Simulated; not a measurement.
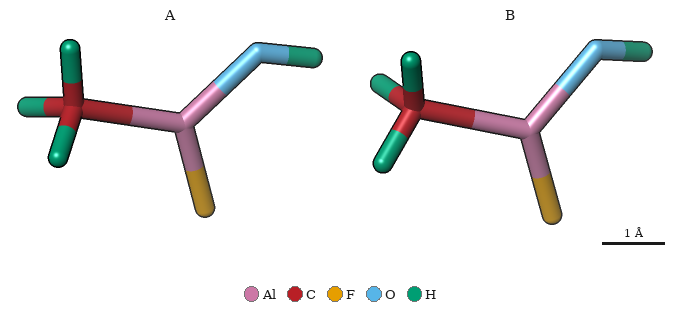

Two geometries of CH4AlFO, drawn at one scale. One is the start of a relaxation, the other its converged end. A stick model, seen at a tilt.

All numbers below come from an electronic-structure code, RKS PBE0-D4/def2-TZVP. (force threshold 0.005 eV/Å; at most 200 steps)

Which of the two is the end point?

Structure A is the relaxed one. It is one of the separated products of a reaction. After 22 accepted moves (25 points after the start) the energy has fallen by 3.46 kcal/mol. The largest force component goes from 1.3 to 0.0031 eV/Å. The line search rejected the trial steps at points 4, 12, 18 of the run, counted from 0. The forces were under the threshold at step 22 (counted from 0), but the run went on from there. An H atom moves most after the best rigid fit: 0.43 Å. By element the largest moves are H 0.43 Å, Al 0.30 Å, F 0.30 Å, O 0.10 Å, C 0.02 Å. Near-neighbour distances that change, for instance: Al–O 1.712 → 1.689 Å, Al–F 1.672 → 1.654 Å, Al–C 1.940 → 1.929 Å. Among the angles between lasting bonds that change: F–Al–O 115.8° → 118.3°, C–Al–O 119.1° → 121.2°, Al–O–H 121.6° → 123.7°. Among other motions, groups turn about Al–C by about 30°. The run took 13 s on 8 threads of Intel Xeon 6975P-C, on a shared host.
